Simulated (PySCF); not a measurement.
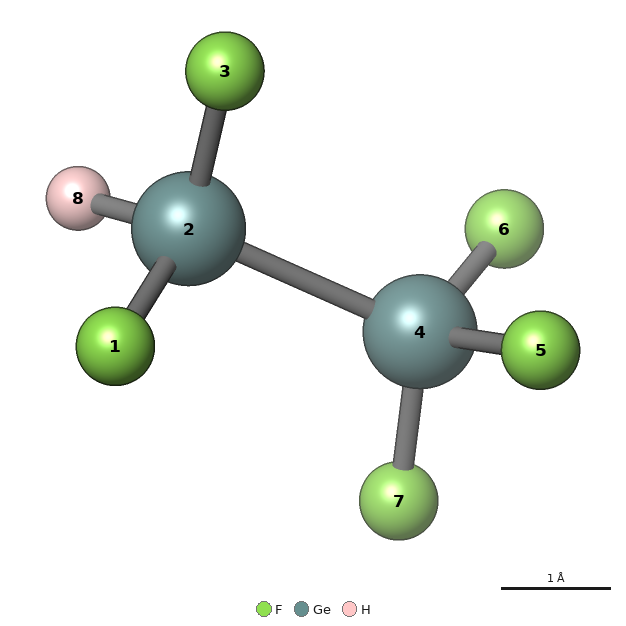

Orthographic view. Distant atoms are faded towards the background colour. The geometry was computed by an optimisation with PBE0-D3(BJ)/def2-SVP. No frequency run is at hand to confirm it as a minimum.

Give the geometry as a Z-matrix, atoms in numerical order, with these reference atoms: 2 to 1; 3 to 2, 1; 4 to 2, 3, 1; 5 to 4, 2, 3; 6 to 4, 5, 2; 7 to 4, 5, 6; 8 to 2, 3, 1.

```
F  
Ge   1   1.725
F    2   1.725   1   105.9
Ge   2   2.426   3   106.9   1  -112.6
F    4   1.715   2   114.4   3    51.8
F    4   1.719   5   106.8   2   123.9
F    4   1.719   5   106.6   6   112.9
H    2   1.528   3   109.6   1   118.3
```

The PBE0-D3(BJ)/def2-SVP geometry optimisation behind this (8 atoms in its input) needed 2.2 min on one thread of Arm Neoverse V1, with a peak memory of 0.61 GiB. The host was shared with other jobs.
